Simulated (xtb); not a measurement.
## N$_{2}$O: geometry relaxation (part 1 of 2)

System: N$_{2}$O.
Method: GFN2-xTB (xtb 6.7.1 later snapshot).

The geometry comes from this level: PBE0-D4/def2-TZVP.

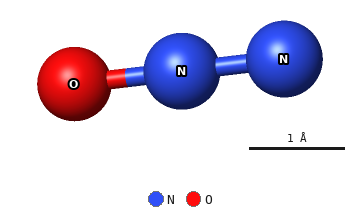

Figure 1. The input geometry (ball-and-stick view, seen at a tilt).

### Input file (coord)
```
$coord
     -0.966972857971      1.892182768588     -0.317285016325  n
     -0.015873699447      0.031180481056     -0.005291233149  n
      0.982846557418     -1.923363249644      0.322576249474  o
$end
```

### File input.inp
```
$chrg 0
$spin 0
$end
```

Launch command:
```bash
xtb coord --opt vtight --gfn 2 -I input.inp | tee xtb.out
```

### Log
```
* xtb version 6.7.1
   ID    Z sym.   atoms
    1    7 n      1, 2
    2    8 o      3

           -------------------------------------------------
          |                Calculation Setup                |
           -------------------------------------------------

          program call               : xtb coord --opt vtight --gfn 2 -I input.inp
          coordinate file            : coord
          omp threads                :                     1

           -------------------------------------------------
          |                 G F N 2 - x T B                 |
           -------------------------------------------------

      * Hamiltonian:
        H0-scaling (s, p, d)           1.850000    2.230000    2.230000
        zeta-weighting                 0.500000
      * Dispersion:
        s8                             2.700000
        a1                             0.520000
        a2                             5.000000
        s9                             5.000000
      * Repulsion:
        kExp                           1.500000    1.000000
        rExp                           1.000000
      * Coulomb:
        alpha                          2.000000
        third order                    shell-resolved
        anisotropic                    true
        a3                             3.000000
        a5                             4.000000
        cn-shift                       1.200000
        cn-exp                         4.000000
        max-rad                        5.000000

          ...................................................
          :                      SETUP                      :
          :.................................................:
          :  # basis functions                  12          :
          :  # atomic orbitals                  12          :
          :  # shells                            6          :
          :  # electrons                        16          :
          :  max. iterations                   250          :
          :  Hamiltonian                  GFN2-xTB          :
          :  restarted?                      false          :
          :  GBSA solvation                  false          :
          :  PC potential                    false          :
          :  electronic temp.          300.0000000     K    :
          :  accuracy                    1.0000000          :
          :  -> integral cutoff          0.2500000E+02      :
          :  -> integral neglect         0.1000000E-07      :
          :  -> SCF convergence          0.1000000E-05 Eh   :
          :  -> wf. convergence          0.1000000E-03 e    :
          :  Broyden damping             0.4000000          :
          :  net charge                          0          :
          :  unpaired electrons                  0          :
          ...................................................

 iter      E             dE          RMSdq      gap      omega  full diag
   1     -9.8724193 -0.987242E+01  0.871E+00    7.36       0.0  T
   2     -9.9408055 -0.683861E-01  0.322E+00    6.12       1.0  T
   3     -9.9409856 -0.180150E-03  0.134E+00    5.92       1.0  T
   4     -9.9394457  0.153988E-02  0.143E+00    5.96       1.0  T
   5     -9.9423342 -0.288847E-02  0.224E-01    5.91       1.0  T
   6     -9.9423803 -0.461029E-04  0.568E-02    5.89       1.0  T
   7     -9.9423869 -0.663452E-05  0.111E-02    5.90       5.2  T
   8     -9.9423871 -0.198541E-06  0.580E-03    5.90      10.0  T
   9     -9.9423872 -0.814946E-07  0.426E-04    5.90     135.4  T
  10     -9.9423872 -0.976712E-10  0.163E-04    5.90     355.2  T

   *** convergence criteria satisfied after 10 iterations ***

         #    Occupation            Energy/Eh            Energy/eV
      -------------------------------------------------------------
         1        2.0000           -0.8030488             -21.8521
         2        2.0000           -0.7438264             -20.2405
         3        2.0000           -0.6596688             -17.9505
         4        2.0000           -0.6596688             -17.9505
         5        2.0000           -0.6382667             -17.3681
         6        2.0000           -0.5182946             -14.1035
         7        2.0000           -0.4910264             -13.3615
         8        2.0000           -0.4910264             -13.3615 (HOMO)
         9                         -0.2743008              -7.4641 (LUMO)
        10                         -0.2743008              -7.4641
        11                          0.1052873               2.8650
        12                          1.0470279              28.4911
      -------------------------------------------------------------
                  HL-Gap            0.2167257 Eh            5.8974 eV
             Fermi-level           -0.3826636 Eh          -10.4128 eV

 SCC (total)                   0 d,  0 h,  0 min,  0.001 sec
 SCC setup                      ...        0 min,  0.000 sec (  4.048%)
 Dispersion                     ...        0 min,  0.000 sec (  1.497%)
 classical contributions        ...        0 min,  0.000 sec (  0.269%)
 integral evaluation            ...        0 min,  0.000 sec (  9.693%)
 iterations                     ...        0 min,  0.001 sec ( 62.781%)
 molecular gradient             ...        0 min,  0.000 sec ( 15.554%)
 printout                       ...        0 min,  0.000 sec (  5.447%)

         :::::::::::::::::::::::::::::::::::::::::::::::::::::
         ::                     SUMMARY                     ::
         :::::::::::::::::::::::::::::::::::::::::::::::::::::
         :: total energy              -9.843549420385 Eh    ::
         :: gradient norm              0.054634345498 Eh/a0 ::
         :: HOMO-LUMO gap              5.897405146681 eV    ::
         ::.................................................::
         :: SCC energy                -9.942387214359 Eh    ::
         :: -> isotropic ES            0.020333153664 Eh    ::
         :: -> anisotropic ES          0.005694258283 Eh    ::
         :: -> anisotropic XC          0.013911246079 Eh    ::
         :: -> dispersion             -0.000713357550 Eh    ::
         :: repulsion energy           0.098837793975 Eh    ::
         :: add. restraining           0.000000000000 Eh    ::
         :: total charge               0.000000000000 e     ::
         :::::::::::::::::::::::::::::::::::::::::::::::::::::

      -----------------------------------------------------------
     |                   =====================                   |
     |                        A N C O P T                        |
     |                   =====================                   |
     |               Approximate Normal Coordinate               |
     |                Rational Function Optimizer                |
      -----------------------------------------------------------

          ...................................................
          :                      SETUP                      :
          :.................................................:
          :   optimization level         verytight          :
          :   max. optcycles                   200          :
          :   ANC micro-cycles                  20          :
          :   degrees of freedom                 4          :
          :.................................................:
          :   RF solver                   davidson          :
          :   write xtbopt.log                true          :
          :   linear (good luck)              true          :
          :   energy convergence         0.1000000E-06 Eh   :
          :   grad. convergence          0.2000000E-03 Eh/α :
          :   maximum RF displ.          1.0000000          :
          :   Hlow (freq-cutoff)         0.1000000E-01      :
          :   Hmax (freq-cutoff)         5.0000000          :
          :   S6 in model hess.         20.0000000          :
          ...................................................

generating ANC from exact Hessian ...
Using Lindh-Hessian (1995)
 Shifting diagonal of input Hessian by    9.5254045138953147E-003
 Lowest  eigenvalues of input Hessian
    0.000000    0.000000    0.000000    0.000000    0.000000    0.010000
    1.127411    1.231011    3.257972
 Highest eigenvalues
    0.000000    0.000000    0.010000    1.127411    1.231011    3.257972

........................................................................
.............................. CYCLE    1 ..............................
........................................................................

 iter      E             dE          RMSdq      gap      omega  full diag
   1     -9.9423872 -0.994239E+01  0.139E-05    5.90       0.0  T
   2     -9.9423872 -0.284217E-13  0.764E-06    5.90    7559.2  T
   3     -9.9423872  0.177636E-14  0.182E-06    5.90   31753.0  T
     SCC iter.                  ...        0 min,  0.000 sec
     gradient                   ...        0 min,  0.000 sec
 * total energy  :    -9.8435494 Eh     change       -0.6028955E-10 Eh
   gradient norm :     0.0546368 Eh/α   predicted     0.0000000E+00 (-100.00%)
   displ. norm   :     0.0479078 α      lambda       -0.2605957E-02
   maximum displ.:     0.0478471 α      in ANC's #2, #4, #3, ...

........................................................................
.............................. CYCLE    2 ..............................
........................................................................

 iter      E             dE          RMSdq      gap      omega  full diag
   1     -9.9570963 -0.995710E+01  0.573E-01    6.25       0.0  T
   2     -9.9573232 -0.226894E-03  0.462E-01    6.25       1.0  T
   3     -9.9577534 -0.430204E-03  0.130E-01    6.24       1.0  T
   4     -9.9577548 -0.134475E-05  0.586E-02    6.24       1.0  T
   5     -9.9577570 -0.222473E-05  0.132E-02    6.24       4.4  T
   6     -9.9577570 -0.310862E-07  0.211E-03    6.24      27.3  T
   7     -9.9577570 -0.144163E-08  0.521E-04    6.24     110.9  T
   8     -9.9577570 -0.150468E-09  0.115E-04    6.24     502.9  T
     SCC iter.                  ...        0 min,  0.000 sec
     gradient                   ...        0 min,  0.000 sec
 * total energy  :    -9.8449100 Eh     change       -0.1360581E-02 Eh
   gradient norm :     0.0131598 Eh/α   predicted    -0.1305970E-02 (  -4.01%)
   displ. norm   :     0.0044285 α      lambda       -0.5568731E-04
   maximum displ.:     0.0041763 α      in ANC's #4, #2, #3, ...

........................................................................
.............................. CYCLE    3 ..............................
........................................................................

 iter      E             dE          RMSdq      gap      omega  full diag
   1     -9.9571385 -0.995714E+01  0.102E-01    6.23       0.0  T
   2     -9.9571477 -0.914725E-05  0.113E-01    6.24       1.0  T
   3     -9.9571750 -0.273549E-04  0.236E-02    6.24       2.4  T
   4     -9.9571754 -0.368451E-06  0.590E-03    6.24       9.8  T
   5     -9.9571754 -0.192463E-07  0.117E-03    6.24      49.2  T
   6     -9.9571754 -0.538185E-09  0.165E-04    6.24     350.0  T
   7     -9.9571754 -0.631495E-11  0.110E-05    6.24    5241.9  T
     SCC iter.                  ...        0 min,  0.000 sec
     gradient                   ...        0 min,  0.000 sec
 * total energy  :    -9.8449334 Eh     change       -0.2343571E-04 Eh
   gradient norm :     0.0020796 Eh/α   predicted    -0.2784482E-04 (  18.81%)
   displ. norm   :     0.0006265 α      lambda       -0.1229381E-05
   maximum displ.:     0.0005724 α      in ANC's #4, #2, #3, ...

........................................................................
.............................. CYCLE    4 ..............................
........................................................................
```

Run time: the xtb run behind this (3 atoms in its input) took 0.02 s of wall time on one thread of Arm Neoverse V2. The host was shared with other jobs, which can slow a run.
